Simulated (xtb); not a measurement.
C4H9NSi: geometry relaxation (part 1 of 3)

C4H9NSi, computed with GFN-FF, ALPB solvent hexadecane (xtb 6.7.1).

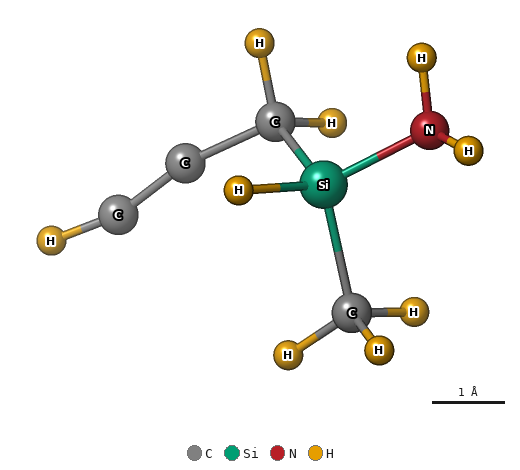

Figure 1. The structure as given in the input (ball-and-stick view, seen at a tilt).

Input (coord):
```
$coord angs
     2.9349560    -0.3819350     0.7981570  C
     1.7713310    -0.0770820     1.1237300  C
     0.3117870     0.1253640     1.2509390  C
    -0.5386960     0.5038720    -0.3089700  Si
    -0.3330800    -0.8495310    -1.5717960  C
    -2.2046130     0.6026860     0.0359410  N
     3.9932720    -0.4755880     0.7445100  H
    -0.1400620    -0.8326550     1.6935240  H
     0.1894130     0.8932350     2.0655990  H
     0.2474190     1.6854870    -0.9075010  H
    -0.8964360    -1.7521910    -1.1618210  H
    -0.8589790    -0.5348380    -2.5654900  H
     0.7683630    -1.1452270    -1.7653190  H
    -2.8384210     0.7463000    -0.5937820  H
    -2.3903010     1.2453350     0.8081640  H
$end
```

File input.inp:
```
$chrg 0
$spin 0
$opt
   engine=lbfgs
   maxcycle=50
$fix
   atoms: 7,9
$end
```

Run as:
```bash
xtb coord --alpb hexadecane -I input.inp --gff --pop --opt tight --parallel 1 > coord.out 2> xtb.err
```

What the program printed:
```
* xtb version 6.7.1
   ID    Z sym.   atoms
    1    6 C      1-3, 5
    2   14 Si     4
    3    7 N      6
    4    1 H      7-15

           -------------------------------------------------
          |                Calculation Setup                |
           -------------------------------------------------

          program call               : xtb coord --alpb hexadecane -I input.inp --gff --pop --opt tight --parallel 1
          coordinate file            : coord
          omp threads                :                     1

          ==================== Thresholds ====================
          CN  :   150.00000
          rep :   500.00000
          disp:  2500.00000
          HB1 :   250.00000
          HB2 :   450.00000

          Pauling EN used:
          Z : 1  EN :  2.20
          Z : 6  EN :  2.55
          Z : 7  EN :  3.04
          Z :14  EN :  1.90
          electric field strengths (au): 0.000

           -------------------------------------------------
          |           Force Field Initialization            |
           -------------------------------------------------

          distances ...
          ----------------------------------------
          generating topology and atomic info file ...
          pair mat ...
          computing topology distances matrix with Floyd-Warshall algo ...
          making topology EEQ charges ...
          #fragments for EEQ constrain: 1
          ----------------------------------------
          generating topology and atomic info file ...
          pair mat ...
          computing topology distances matrix with Floyd-Warshall algo ...
          making topology EEQ charges ...
          #fragments for EEQ constrain: 1
          rings ...
          # BATM   110
          # H in HB   4

  atom   neighbors  erfCN metchar sp-hybrid imet pi  qest     coordinates
    1  C       2    1.92   0.00         1    0    1  -0.056    5.546263   -0.721753    1.508298
    2  C       2    1.96   0.00         1    0    1  -0.036    3.347330   -0.145664    2.123542
    3  C       4    3.47   0.00         3    0    0  -0.053    0.589192    0.236904    2.363932
    4  Si      4    3.48   0.06         3    0    0   0.153   -1.017988    0.952180   -0.583869
    5  C       4    3.45   0.00         3    0    0  -0.079   -0.629430   -1.605381   -2.970264
    6  N       3    2.79   0.00         3    0    0  -0.346   -4.166115    1.138911    0.067919
    7  H       1    0.98   0.00         0    0    0   0.040    7.546190   -0.898731    1.406920
    8  H       1    0.96   0.01         0    0    0   0.028   -0.264679   -1.573490    3.200297
    9  H       1    0.97   0.01         0    0    0   0.028    0.357939    1.687970    3.903416
   10  H       1    0.93   0.02         0    0    0  -0.009    0.467554    3.185109   -1.714928
   11  H       1    0.96   0.01         0    0    0   0.028   -1.694019   -3.311161   -2.195523
   12  H       1    0.95   0.02         0    0    0   0.028   -1.623235   -1.010697   -4.848073
   13  H       1    0.96   0.01         0    0    0   0.028    1.451996   -2.164165   -3.335969
   14  H       1    0.98   0.00         0    0    0   0.123   -5.363838    1.410303   -1.122085
   15  H       1    0.98   0.00         0    0    0   0.123   -4.517014    2.353342    1.527209

          #atoms :   15
          #bonds :   14
          #angl  :   23
          #tors  :   25
          #nmol  :   1
          #optfrag :   1
           -------------------------------------------------
          |                   G F N - F F                   |
          |          A general generic force-field          |
          |                  Version 1.0.3                  |
           -------------------------------------------------
      * Solvation model:               ALPB
        Solvent                        hexadecane
        Parameter file                 internal GFN-FF/ALPB
        Dielectric constant                1.8800E+00
        Reference state                gsolv [1 M gas/solution]
        Free energy shift                  4.3890E-03 Eh       2.7541E+00 kcal/mol
        Temperature                        2.9815E+02 K
        Density                            6.6000E-01 kg/L
        Solvent mass                       8.6180E+01 g/mol
        Interaction kernel             P16
        Born radius scaling (c1)           1.0445E+00
        Born radii integrator          GBOBC
        Born offset                        0.0000E+00 a0       0.0000E+00 AA
        H-bond correction              false
        Ion screening                  false
        Surface tension                    1.0000E-05 Eh       1.5569E+01 dyn/cm
        Grid points                               230 per atom
          Number of HB bonds (bound hydrogen)     16
          Number of HB bonds (unbound hydrogen)   8
          Number of XB bonds                      0

 E+G (total)                   0 d,  0 h,  0 min,  0.001 sec
 distance/D3 list               ...        0 min,  0.000 sec (  0.564%)
 non bonded repulsion           ...        0 min,  0.000 sec (  3.855%)
 dCN                            ...        0 min,  0.000 sec (  4.012%)
 EEQ energy and q               ...        0 min,  0.000 sec (  4.403%)
 D3                             ...        0 min,  0.000 sec (  5.044%)
 EEQ gradient                   ...        0 min,  0.000 sec (  4.768%)
 bonds                          ...        0 min,  0.000 sec (  3.549%)
 bend and torsion               ...        0 min,  0.000 sec (  7.359%)
 bonded ATM                     ...        0 min,  0.000 sec (  2.716%)
 HB/XB (incl list setup)        ...        0 min,  0.000 sec ( 11.062%)
 GBSA                           ...        0 min,  0.000 sec ( 53.124%)

         :::::::::::::::::::::::::::::::::::::::::::::::::::::
         ::                     SUMMARY                     ::
         :::::::::::::::::::::::::::::::::::::::::::::::::::::
         :: total energy              -2.370123153107 Eh    ::
         :: total w/o Gsolv           -2.363019149789 Eh    ::
         :: w/o Gsasa/hb/shift        -2.363361832276 Eh    ::
         :: gradient norm              0.214027048406 Eh/a0 ::
         ::.................................................::
         :: bond energy               -2.459829665411 Eh    ::
         :: angle energy               0.019701186148 Eh    ::
         :: torsion energy             0.001053597882 Eh    ::
         :: repulsion energy           0.114988028066 Eh    ::
         :: electrostat energy        -0.030954953215 Eh    ::
         :: dispersion energy         -0.008109093727 Eh    ::
         :: HB energy                 -0.000000063356 Eh    ::
         :: XB energy                  0.000000000000 Eh    ::
         :: bonded atm energy          0.000131813825 Eh    ::
         :: external energy            0.000000000000 Eh    ::
         :: -> Gsolv                  -0.007104003318 Eh    ::
         ::    -> Gborn               -0.000342682488 Eh    ::
         ::    -> Gsasa               -0.011150335185 Eh    ::
         ::    -> Ghb                  0.000000000000 Eh    ::
         ::    -> Gshift               0.004389014354 Eh    ::
         :: add. restraining           0.000000000000 Eh    ::
         :: total charge              -0.000000000000 e     ::
         :::::::::::::::::::::::::::::::::::::::::::::::::::::

      -----------------------------------------------------------
     |                       L-ANC optimizer                     |
      -----------------------------------------------------------
          low memory version by Sebastian Ehlert

          ...................................................
          :                      SETUP                      :
          :.................................................:
          :   energy convergence        0.1000000E-05 Eh    :
          :   grad. convergence         0.8000000E-03 Eh/a0 :
          :   optimization log               true           :
          :   writing optlog all                1     steps :
          :   Hessian reset                    20     steps :
          :   maximium step len.        1.0000000     a0    :
          :   LBFGS images                     20           :
          ...................................................
 * calculating model hessian...
Using GFN-FF Lindh-Hessian
 Shifting diagonal of input Hessian by    2.0000300314638935E-002
 Lowest  eigenvalues of input Hessian
   -0.000000    0.000000    0.000000    0.000000    0.000000    0.000000
    0.000000    0.000000    0.000000    0.000171    0.000955    0.002835
    0.006212    0.009162    0.012738    0.019300    0.021100    0.029686
 Highest eigenvalues
    1.162893    1.185760    1.490203    1.952955    2.381346    2.489831

........................................................................
.............................. CYCLE    1 ..............................
........................................................................
     iter. time                 ...        0 min,  0.000 sec
 * total energy  :    -2.3966714 Eh     change       -0.2654822E-01 Eh
   gradient norm :     0.0760625 Eh/a0  converged?    E=F G=F D=F
   step length   :     0.2628159 a0

........................................................................
.............................. CYCLE    2 ..............................
........................................................................
     iter. time                 ...        0 min,  0.000 sec
 * total energy  :    -2.4033162 Eh     change       -0.6644852E-02 Eh
   gradient norm :     0.0336836 Eh/a0  converged?    E=F G=F D=F
   step length   :     0.3092094 a0

........................................................................
.............................. CYCLE    3 ..............................
........................................................................
     iter. time                 ...        0 min,  0.000 sec
 * total energy  :    -2.4047902 Eh     change       -0.1474014E-02 Eh
   gradient norm :     0.0240287 Eh/a0  converged?    E=F G=F D=F
   step length   :     0.2658991 a0

........................................................................
.............................. CYCLE    4 ..............................
........................................................................
     iter. time                 ...        0 min,  0.000 sec
 * total energy  :    -2.4050558 Eh     change       -0.2655715E-03 Eh
   gradient norm :     0.0244763 Eh/a0  converged?    E=F G=F D=F
   step length   :     0.3749485 a0

........................................................................
.............................. CYCLE    5 ..............................
........................................................................
     iter. time                 ...        0 min,  0.000 sec
 * total energy  :    -2.4059546 Eh     change       -0.8987855E-03 Eh
   gradient norm :     0.0154425 Eh/a0  converged?    E=F G=F D=F
   step length   :     0.1323588 a0

........................................................................
.............................. CYCLE    6 ..............................
........................................................................
     iter. time                 ...        0 min,  0.000 sec
 * total energy  :    -2.4063556 Eh     change       -0.4010102E-03 Eh
   gradient norm :     0.0126779 Eh/a0  converged?    E=F G=F D=F
   step length   :     0.0859647 a0

........................................................................
.............................. CYCLE    7 ..............................
........................................................................
     iter. time                 ...        0 min,  0.000 sec
 * total energy  :    -2.4068891 Eh     change       -0.5335318E-03 Eh
   gradient norm :     0.0132814 Eh/a0  converged?    E=F G=F D=F
   step length   :     0.1654086 a0

........................................................................
.............................. CYCLE    8 ..............................
........................................................................
     iter. time                 ...        0 min,  0.000 sec
 * total energy  :    -2.4072824 Eh     change       -0.3932608E-03 Eh
   gradient norm :     0.0108585 Eh/a0  converged?    E=F G=F D=F
   step length   :     0.1621139 a0
```

Cost: the xtb run behind this (15 atoms in its input) needed 0.04 s on one thread of Arm Neoverse N1. The host was shared, so the time is rough.
